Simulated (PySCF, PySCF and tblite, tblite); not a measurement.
**C4H9Se+: a path driven as pyramidal inversion, and NMR exchange**

Aim: the barrier and rate of pyramidal inversion in C4H9Se+ (`C=C[Se+](C)C`), and what it does to NMR lines.

Programs: PySCF 2.14.0 with density-fitted response routines of our own, and tblite 0.8.0. All values are computed, except where a source is named. Atoms count from 0 throughout.

## 1. The starting structure

14 atoms, charge 1, multiplicity 1; geometry from: force field or distance geometry start.

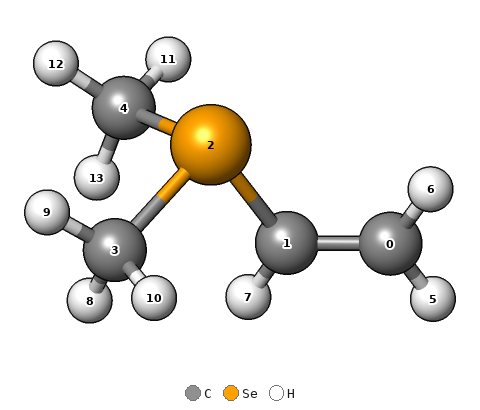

The starting geometry (carbon grey, selenium orange, hydrogen white), atoms numbered.

## 2. GFN2-xTB relaxation, start minimum

The job: settings as JSON, then the geometry in Å.

```
{"job": {"xc": "GFN2-xTB", "basis": "xTB", "kind": "relax"}, "charge": 1, "multiplicity": 1}
C      2.283100    -1.007700     0.079000
C      1.073100    -0.543300    -0.294100
Se    -0.079000     0.262000     1.019700
C     -1.628000    -0.761600     0.400700
C     -0.484900     1.772700    -0.148700
H      2.924300    -1.463100    -0.657100
H      2.607300    -0.922100     1.106100
H      0.767700    -0.630900    -1.314800
H     -1.695600    -0.771000    -0.696900
H     -2.557000    -0.330800     0.839000
H     -1.529900    -1.817000     0.763200
H      0.388700     2.451100    -0.182400
H     -1.363300     2.329000     0.254000
H     -0.707000     1.432200    -1.189900
```

Launch:

```sh
$ OMP_NUM_THREADS=1 python ens_run.py task.json out
```

This one command runs the whole study; its stages follow in the order run.

The program printed:

```text
step      E/eV     max force
  0    -430.75246    2.470
  1    -430.85411    2.102
  2    -430.91278    0.712
  3    -430.92931    0.314
  4    -430.93664    0.195
  5    -430.94153    0.181
  6    -430.94661    0.241
  7    -430.95100    0.171
  8    -430.95419    0.159
  9    -430.95672    0.162
 10    -430.95907    0.168
 11    -430.96116    0.164
 12    -430.96260    0.101
 13    -430.96362    0.082
 14    -430.96479    0.108
 15    -430.96619    0.105
 16    -430.96726    0.078
 17    -430.96775    0.056
 18    -430.96798    0.042
 19    -430.96822    0.049
 20    -430.96849    0.055
 21    -430.96870    0.047
 22    -430.96886    0.052
 23    -430.96905    0.054
 24    -430.96936    0.062
 25    -430.96975    0.073
 26    -430.97005    0.050
 27    -430.97015    0.018
 28    -430.97017    0.008
 29    -430.97018    0.007
 30    -430.97019    0.009
 31    -430.97019    0.009
 32    -430.97020    0.006
 33    -430.97020    0.005
 34    -430.97020    0.004
 35    -430.97021    0.005
 36    -430.97021    0.005
 37    -430.97021    0.005
 38    -430.97022    0.005
 39    -430.97022    0.005
 40    -430.97022    0.007
 41    -430.97023    0.008
 42    -430.97023    0.009
 43    -430.97024    0.007
 44    -430.97024    0.003
 45    -430.97024    0.004
 46    -430.97025    0.004
 47    -430.97025    0.004
 48    -430.97025    0.003
```

Gain 0.218 eV; displacement 0.08 Å root mean square.

## 3. Relaxed scan, inversion

The job: settings as JSON, then the geometry in Å.

```
{"job": {"xc": "GFN2-xTB", "basis": "xTB", "coordinate": [["t", [4, 1, 3, 2], 0.3333333333333333], ["t", [1, 3, 4, 2], 0.3333333333333333], ["t", [3, 4, 1, 2], 0.3333333333333333]], "kind": "drive"}, "charge": 1, "multiplicity": 1}
C      2.319248    -1.022718     0.084148
C      1.143532    -0.584043    -0.320765
Se    -0.115099     0.246180     0.879340
C     -1.680458    -0.795994     0.409831
C     -0.501643     1.829578    -0.169695
H      3.007529    -1.483495    -0.606937
H      2.650342    -0.946317     1.107918
H      0.793773    -0.652556    -1.343163
H     -1.788236    -0.833462    -0.673320
H     -2.555313    -0.330350     0.861044
H     -1.561656    -1.801065     0.811346
H      0.364527     2.488460    -0.136242
H     -1.356781     2.338140     0.272915
H     -0.720443     1.547168    -1.198586
```

The program printed:

```text
point  coordinate     E/eV
  0    -39.800     -430.83190
  1    -29.500     -430.45662
  2    -18.000     -429.94417
  3     -3.600     -429.35546
  4     17.900     -429.81489
  5     29.600     -430.33732
  6     39.500     -430.78494
  7     47.400     -430.89041
```

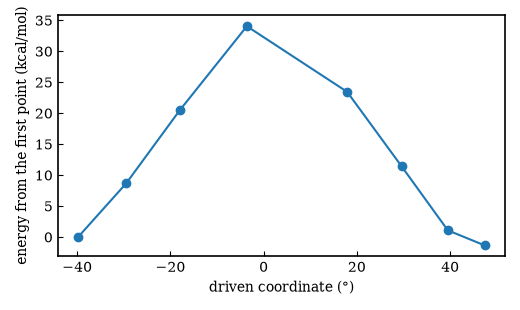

Energy along the scan.

## 4. Nudged elastic band, leg 1

Changed since step 3:

```diff
@@ -1,2 +1,2 @@
-{"job": {"xc": "GFN2-xTB", "basis": "xTB", "coordinate": [["t", [4, 1, 3, 2], 0.3333333333333333], ["t", [1, 3, 4, 2], 0.3333333333333333], ["t", [3, 4, 1, 2], 0.3333333333333333]], "kind": "drive"}, "charge": 1, "multiplicity": 1}
+{"job": {"xc": "GFN2-xTB", "basis": "xTB", "kind": "neb"}, "charge": 1, "multiplicity": 1}
 C      2.319248    -1.022718     0.084148
```

The program printed:

```text
image   E - E0 / eV
  0       0.0000
  1       3.2243
  2      13.7450
  3       1.2166
  4       0.1009
  5       0.0581
  6       0.0270
```

The run did not converge, so its numbers are no properties of the molecule.

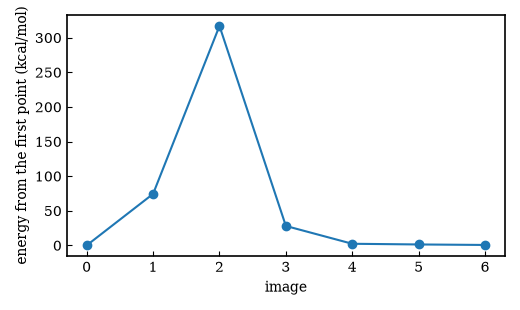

Energy along the band.

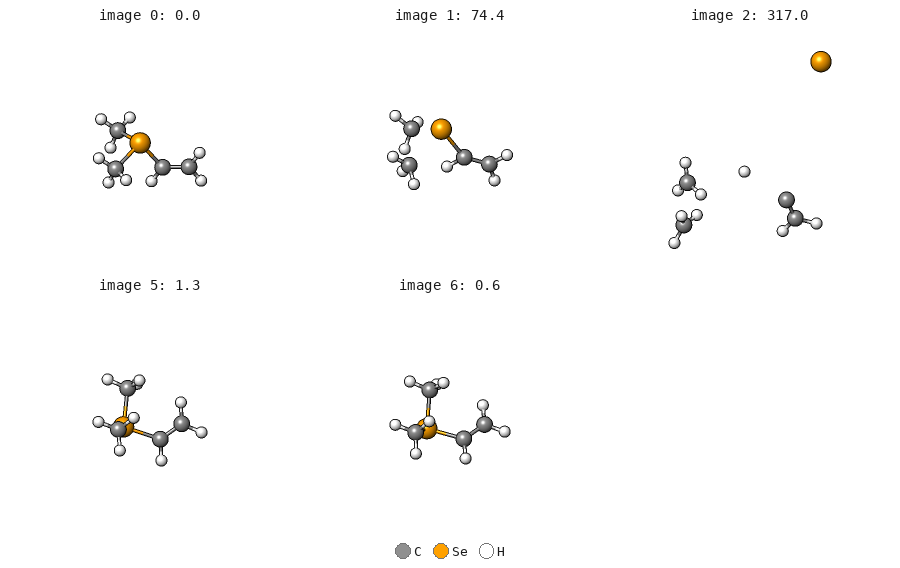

Images along the band, with energies in kcal/mol.

## 5. Saddle search, leg 1

The job: settings as JSON, then the geometry in Å.

```
{"job": {"xc": "GFN2-xTB", "basis": "xTB", "kind": "saddle"}, "charge": 1, "multiplicity": 1}
C      2.314419    -1.004951     0.148070
C      1.367797    -0.769304    -0.729294
Se    -0.284855     0.104703    -0.104943
C     -1.846178    -0.944941     0.459332
C     -0.504519     2.053187    -0.199040
H      3.231026    -1.482277    -0.168165
H      2.238712    -0.747136     1.192931
H      1.387556    -1.003570    -1.782897
H     -2.457684    -1.267345    -0.381745
H     -2.401395    -0.284961     1.122662
H     -1.438809    -1.794639     1.002331
H      0.466402     2.465688     0.065175
H     -1.248236     2.287161     0.559668
H     -0.824238     2.388385    -1.184085
```

The program printed:

```text
step      E/eV     max force
  0    -429.35546   1.6170
  1    -429.28079   0.3084
  2    -429.28086   0.1466
  3    -429.28261   0.0847
  4    -429.28616   0.1500
  5    -429.28468   0.0126
  6    -429.28697   0.0366
  7    -429.28578   0.0158
  8    -429.28675   0.0148
  9    -429.28818   0.0299
 10    -429.29001   0.0317
 11    -429.29191   0.0213
 12    -429.29528   0.0337
 13    -429.29834   0.0649
 14    -429.29650   0.0284
 15    -429.29789   0.0257
 16    -429.30043   0.0273
 17    -429.30300   0.0343
 18    -429.30548   0.0535
 19    -429.30792   0.0530
 20    -429.31169   0.0685
 21    -429.31626   0.0474
 22    -429.32322   0.0965
 23    -429.31889   0.0380
 24    -429.32314   0.0421
 25    -429.32713   0.0505
 26    -429.33091   0.0440
 27    -429.33677   0.0592
 28    -429.34272   0.0823
 29    -429.34931   0.0830
 30    -429.35589   0.0887
 31    -429.36233   0.0720
 32    -429.37110   0.1005
 33    -429.38015   0.1419
 34    -429.38762   0.1452
 35    -429.39776   0.2346
 36    -429.40779   0.1075
 37    -429.41746   0.1517
 38    -429.42527   0.2361
 39    -429.43620   0.2029
 40    -429.43791   0.3957
 41    -429.44155   0.0878
 42    -429.44606   0.0691
 43    -429.45079   0.1131
 44    -429.45469   0.1307
 45    -429.45782   0.1255
 46    -429.46082   0.0875
 47    -429.46171   0.0472
 48    -429.46208   0.0339
 49    -429.46211   0.0347
 50    -429.46067   0.1533
 51    -429.46218   0.0022
lowest wavenumbers (cm-1): -395.6 31.0 72.0 91.8 100.8 144.9
```

Point group C1; 1 imaginary mode, 396i cm⁻¹, carried by Se2, C1, C4, C3. It was not shown to link both ends.

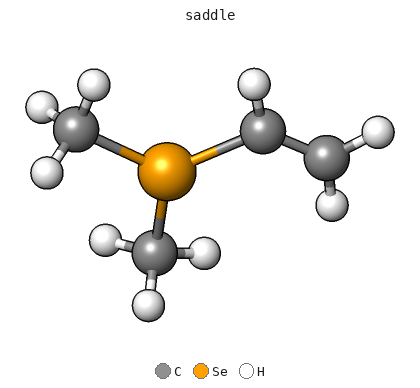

The saddle point.

## 6. DFT refinement, start: PBE0-D3(BJ)/def2-SVP

The job: settings as JSON, then the geometry in Å.

```
{"job": {"xc": "PBE0", "basis": "def2-SVP", "kind": "refine"}, "charge": 1, "multiplicity": 1}
C      2.319248    -1.022718     0.084148
C      1.143532    -0.584043    -0.320765
Se    -0.115099     0.246180     0.879340
C     -1.680458    -0.795994     0.409831
C     -0.501643     1.829578    -0.169695
H      3.007529    -1.483495    -0.606937
H      2.650342    -0.946317     1.107918
H      0.793773    -0.652556    -1.343163
H     -1.788236    -0.833462    -0.673320
H     -2.555313    -0.330350     0.861044
H     -1.561656    -1.801065     0.811346
H      0.364527     2.488460    -0.136242
H     -1.356781     2.338140     0.272915
H     -0.720443     1.547168    -1.198586
```

The program printed:

```text
step      E/eV     max force
  0    -69612.74928   0.7197
  1    -69612.79761   0.1784
  2    -69612.79875   0.0236
  3    -69612.79893   0.0212
  4    -69612.79896   0.0204
  5    -69612.79898   0.0058
```

It took 48 s on 1 thread of Intel Xeon 6975P-C, shared host; peak memory 0.63 GiB.

Gain 0.050 eV; displacement 0.05 Å root mean square.

DFT refinement, saddle of leg 1: PBE0-D3(BJ)/def2-SVP:

The job: settings as JSON, then the geometry in Å.

```
{"job": {"xc": "PBE0", "basis": "def2-SVP", "kind": "refine"}, "charge": 1, "multiplicity": 1}
C      2.078806    -1.485036     0.131671
C      1.629532    -0.322600    -0.278339
Se    -0.201457     0.259741    -0.048965
C     -1.603124    -0.868759     0.713433
C     -0.728537     2.051243    -0.630207
H      3.112789    -1.741687    -0.035930
H      1.479850    -2.223882     0.638042
H      2.178649     0.457501    -0.783602
H     -2.513138    -0.671433     0.149464
H     -1.728950    -0.631529     1.768440
H     -1.287392    -1.901445     0.576044
H      0.170011     2.516202    -1.033683
H     -1.093960     2.604598     0.233018
H     -1.493078     1.957086    -1.399385
```

The program printed:

```text
step      E/eV     max force
  0    -69611.15531   0.9085
  1    -69611.21097   0.3210
  2    -69611.22152   0.1194
  3    -69611.22217   0.2665
  4    -69611.22388   0.0701
  5    -69611.22534   0.1034
  6    -69611.22722   0.1191
  7    -69611.22885   0.2267
  8    -69611.22842   0.1108
  9    -69611.22963   0.0310
 10    -69611.23110   0.1675
 11    -69611.23029   0.0519
 12    -69611.23092   0.0682
 13    -69611.23149   0.0867
 14    -69611.23216   0.0567
 15    -69611.23304   0.0415
 16    -69611.23433   0.0381
 17    -69611.23622   0.0917
 18    -69611.23510   0.0515
 19    -69611.23585   0.0247
 20    -69611.23652   0.1275
 21    -69611.23627   0.0177
 22    -69611.23682   0.0284
 23    -69611.23732   0.0452
 24    -69611.23788   0.0802
```

Run time: 3.2 min. Hardware: 1 thread of Intel Xeon 6975P-C, shared host; peak memory 0.62 GiB.

Diagnosis: The run ended before it met its thresholds. Numbers from the part that failed are no properties of the molecule.

## 7. Shieldings, start: CAM-B3LYP/pcSseg-1

The job: settings as JSON, then the geometry in Å.

```
{"job": {"kind": "nmr", "xc": "CAM-B3LYP", "basis": "pcSseg-1", "pop": false}, "charge": 1, "multiplicity": 1}
C      2.319248    -1.022718     0.084148
C      1.143532    -0.584043    -0.320765
Se    -0.115099     0.246180     0.879340
C     -1.680458    -0.795994     0.409831
C     -0.501643     1.829578    -0.169695
H      3.007529    -1.483495    -0.606937
H      2.650342    -0.946317     1.107918
H      0.793773    -0.652556    -1.343163
H     -1.788236    -0.833462    -0.673320
H     -2.555313    -0.330350     0.861044
H     -1.561656    -1.801065     0.811346
H      0.364527     2.488460    -0.136242
H     -1.356781     2.338140     0.272915
H     -0.720443     1.547168    -1.198586
```

The program printed:

```text
coarse grid: 50304 points
cycle   1  E = -2558.7964364418  dE = -2.671e-01  |g| = 8.312e-01  |ddm| = 3.335e+00
cycle   2  E = -2558.8069513455  dE = -1.051e-02  |g| = 6.622e-01  |ddm| = 1.017e+00
cycle   3  E = -2558.8504750638  dE = -4.352e-02  |g| = 9.514e-02  |ddm| = 5.891e-01
cycle   4  E = -2558.8516817621  dE = -1.207e-03  |g| = 3.223e-02  |ddm| = 7.494e-02
cycle   5  E = -2558.8519083432  dE = -2.266e-04  |g| = 5.309e-03  |ddm| = 2.392e-02
cycle   6  E = -2558.8519163328  dE = -7.990e-06  |g| = 2.258e-03  |ddm| = 7.474e-03
final grid: 106256 points
cycle   7  E = -2558.8518871209  dE = -1.344e-07  |g| = 2.239e-03  |ddm| = 4.171e-03
cycle   8  E = -2558.8518865442  dE =  5.767e-07  |g| = 2.786e-03  |ddm| = 3.447e-03
cycle   9  E = -2558.8518884343  dE = -1.890e-06  |g| = 2.219e-04  |ddm| = 1.924e-03
cycle  10  E = -2558.8518884461  dE = -1.175e-08  |g| = 4.671e-05  |ddm| = 1.661e-04
cycle  11  E = -2558.8518884467  dE = -6.298e-10  |g| = 2.020e-05  |ddm| = 7.771e-05
converged SCF energy = -2558.8518884467

GIAO shielding tensors (ppm)
atom      isotropic    diamagn.    paramagn.     s11        s22        s33       span
  0 C       28.302     252.431    -224.129    -98.958     21.230    162.632    261.590
  1 C       49.053     259.671    -210.618    -50.694     82.321    115.534    166.228
  2 Se    1443.250    2999.803   -1556.553   1287.236   1441.451   1601.063    313.826
  3 C      154.186     249.222     -95.036    133.373    141.234    187.949     54.576
  4 C      154.182     249.219     -95.037    133.379    141.212    187.954     54.576
  5 H       24.344      27.395      -3.051     21.183     23.450     28.398      7.214
  6 H       24.693      29.739      -5.046     19.829     23.656     30.593     10.764
  7 H       25.638      32.237      -6.599     22.326     24.600     29.988      7.662
  8 H       28.999      30.271      -1.272     24.086     26.653     36.257     12.171
  9 H       28.855      28.346       0.509     23.624     25.375     37.567     13.943
 10 H       28.685      28.590       0.095     23.386     25.335     37.333     13.948
 11 H       28.685      28.588       0.097     23.387     25.334     37.333     13.946
 12 H       28.855      28.344       0.510     23.623     25.375     37.567     13.945
 13 H       28.998      30.268      -1.270     24.086     26.652     36.256     12.170
```

It took 15 s on 1 thread of Intel Xeon 6975P-C, shared host; peak memory 0.85 GiB.

In short: HOMO -14.60 eV, LUMO -4.47 eV.

## 8. Shieldings, saddle of leg 1: CAM-B3LYP/pcSseg-1

The job: settings as JSON, then the geometry in Å.

```
{"job": {"kind": "nmr", "xc": "CAM-B3LYP", "basis": "pcSseg-1", "pop": false}, "charge": 1, "multiplicity": 1}
C      2.078806    -1.485036     0.131671
C      1.629532    -0.322600    -0.278339
Se    -0.201457     0.259741    -0.048965
C     -1.603124    -0.868759     0.713433
C     -0.728537     2.051243    -0.630207
H      3.112789    -1.741687    -0.035930
H      1.479850    -2.223882     0.638042
H      2.178649     0.457501    -0.783602
H     -2.513138    -0.671433     0.149464
H     -1.728950    -0.631529     1.768440
H     -1.287392    -1.901445     0.576044
H      0.170011     2.516202    -1.033683
H     -1.093960     2.604598     0.233018
H     -1.493078     1.957086    -1.399385
```

The program printed:

```text
coarse grid: 50304 points
cycle   1  E = -2558.7408445634  dE = -2.593e-01  |g| = 8.019e-01  |ddm| = 3.280e+00
cycle   2  E = -2558.7439828076  dE = -3.138e-03  |g| = 6.430e-01  |ddm| = 8.318e-01
cycle   3  E = -2558.7904282147  dE = -4.645e-02  |g| = 1.187e-01  |ddm| = 5.014e-01
cycle   4  E = -2558.7929464600  dE = -2.518e-03  |g| = 4.481e-02  |ddm| = 1.047e-01
cycle   5  E = -2558.7933843355  dE = -4.379e-04  |g| = 5.092e-03  |ddm| = 2.903e-02
cycle   6  E = -2558.7933942687  dE = -9.933e-06  |g| = 2.423e-03  |ddm| = 1.017e-02
final grid: 106256 points
cycle   7  E = -2558.7933747964  dE = -5.397e-07  |g| = 2.301e-03  |ddm| = 3.854e-03
cycle   8  E = -2558.7933744164  dE =  3.800e-07  |g| = 2.728e-03  |ddm| = 3.484e-03
cycle   9  E = -2558.7933762482  dE = -1.832e-06  |g| = 2.661e-04  |ddm| = 1.819e-03
cycle  10  E = -2558.7933762682  dE = -1.996e-08  |g| = 8.521e-05  |ddm| = 2.459e-04
cycle  11  E = -2558.7933762709  dE = -2.710e-09  |g| = 3.830e-05  |ddm| = 1.504e-04
cycle  12  E = -2558.7933762712  dE = -3.347e-10  |g| = 1.887e-06  |ddm| = 6.121e-05
converged SCF energy = -2558.7933762712

GIAO shielding tensors (ppm)
atom      isotropic    diamagn.    paramagn.     s11        s22        s33       span
  0 C       52.074     254.334    -202.260    -66.488     51.859    170.850    237.338
  1 C       49.384     258.269    -208.885    -36.557     86.371     98.338    134.894
  2 Se    1638.358    3006.303   -1367.945   1066.725   1756.332   2092.019   1025.294
  3 C      153.438     248.629     -95.191    131.896    138.040    190.378     58.482
  4 C      148.859     247.737     -98.878    118.514    136.864    191.198     72.684
  5 H       24.872      26.445      -1.573     21.653     23.774     29.190      7.537
  6 H       25.730      31.324      -5.594     21.888     23.665     31.638      9.750
  7 H       25.786      30.369      -4.583     21.392     25.179     30.788      9.396
  8 H       28.179      28.664      -0.485     22.229     25.425     36.885     14.656
  9 H       27.655      28.723      -1.068     21.328     25.223     36.414     15.085
 10 H       27.881      29.532      -1.650     22.321     25.377     35.946     13.625
 11 H       28.231      28.668      -0.437     22.905     25.290     36.497     13.592
 12 H       27.661      28.220      -0.559     21.589     25.114     36.279     14.689
 13 H       27.725      28.269      -0.544     21.680     25.178     36.317     14.637
```

It took 15 s on 1 thread of Intel Xeon 6975P-C, shared host; peak memory 0.85 GiB.

Key values: HOMO -12.78 eV, LUMO -5.39 eV.

## 9. Shieldings, end: CAM-B3LYP/pcSseg-1

The job: settings as JSON, then the geometry in Å.

```
{"job": {"kind": "nmr", "xc": "CAM-B3LYP", "basis": "pcSseg-1", "pop": false}, "charge": 1, "multiplicity": 1}
C      2.143209    -0.431047    -0.324418
C      0.968638    -0.914967    -0.672098
Se    -0.623283     0.145571    -0.929891
C     -1.783045    -0.858497     0.259549
C     -0.251446     1.665607     0.209613
H      2.992517    -1.086701    -0.214679
H      2.327415     0.613266    -0.130321
H      0.797702    -1.958025    -0.901594
H     -1.971949    -1.835046    -0.184345
H     -2.726315    -0.322943     0.355454
H     -1.307571    -0.971363     1.232267
H      0.166808     1.326422     1.155921
H     -1.187387     2.197304     0.376004
H      0.442565     2.329108    -0.303847
```

The program printed:

```text
coarse grid: 50304 points
cycle   1  E = -2558.7920799534  dE = -2.585e-01  |g| = 8.338e-01  |ddm| = 3.342e+00
cycle   2  E = -2558.8007669301  dE = -8.687e-03  |g| = 6.718e-01  |ddm| = 1.004e+00
cycle   3  E = -2558.8468030887  dE = -4.604e-02  |g| = 1.012e-01  |ddm| = 5.890e-01
cycle   4  E = -2558.8482476844  dE = -1.445e-03  |g| = 3.743e-02  |ddm| = 8.540e-02
cycle   5  E = -2558.8485625010  dE = -3.148e-04  |g| = 5.132e-03  |ddm| = 2.702e-02
cycle   6  E = -2558.8485697654  dE = -7.264e-06  |g| = 2.460e-03  |ddm| = 7.494e-03
final grid: 106256 points
cycle   7  E = -2558.8485424632  dE = -1.941e-07  |g| = 2.423e-03  |ddm| = 4.093e-03
cycle   8  E = -2558.8485419223  dE =  5.409e-07  |g| = 2.908e-03  |ddm| = 3.605e-03
cycle   9  E = -2558.8485439704  dE = -2.048e-06  |g| = 2.694e-04  |ddm| = 1.977e-03
cycle  10  E = -2558.8485439880  dE = -1.759e-08  |g| = 4.955e-05  |ddm| = 2.057e-04
cycle  11  E = -2558.8485439887  dE = -7.271e-10  |g| = 2.468e-05  |ddm| = 7.754e-05
converged SCF energy = -2558.8485439887

GIAO shielding tensors (ppm)
atom      isotropic    diamagn.    paramagn.     s11        s22        s33       span
  0 C       37.777     254.481    -216.704    -87.753     28.307    172.777    260.530
  1 C       48.895     259.073    -210.177    -52.990     73.910    125.766    178.755
  2 Se    1430.551    2999.543   -1568.992   1277.568   1377.991   1636.095    358.527
  3 C      154.532     249.507     -94.975    134.507    140.492    188.597     54.091
  4 C      158.912     250.529     -91.617    141.663    146.419    188.655     46.993
  5 H       24.449      27.291      -2.842     21.679     23.348     28.320      6.641
  6 H       25.193      31.473      -6.280     20.573     23.638     31.370     10.797
  7 H       25.310      30.668      -5.359     21.587     24.727     29.616      8.029
  8 H       28.591      28.600      -0.009     23.332     25.184     37.258     13.926
  9 H       28.804      28.379       0.425     23.409     25.419     37.585     14.176
 10 H       29.042      30.494      -1.453     23.985     26.633     36.507     12.523
 11 H       29.145      31.363      -2.217     24.507     26.306     36.623     12.117
 12 H       28.715      28.742      -0.027     23.270     25.591     37.284     14.014
 13 H       28.566      29.249      -0.682     23.474     24.895     37.331     13.857
```

Wall time 15 s (1 thread of Intel Xeon 6975P-C, shared host); peak memory 0.85 GiB.

In short: HOMO -14.28 eV, LUMO -4.35 eV.

(Part 1 of 2 ends here.)
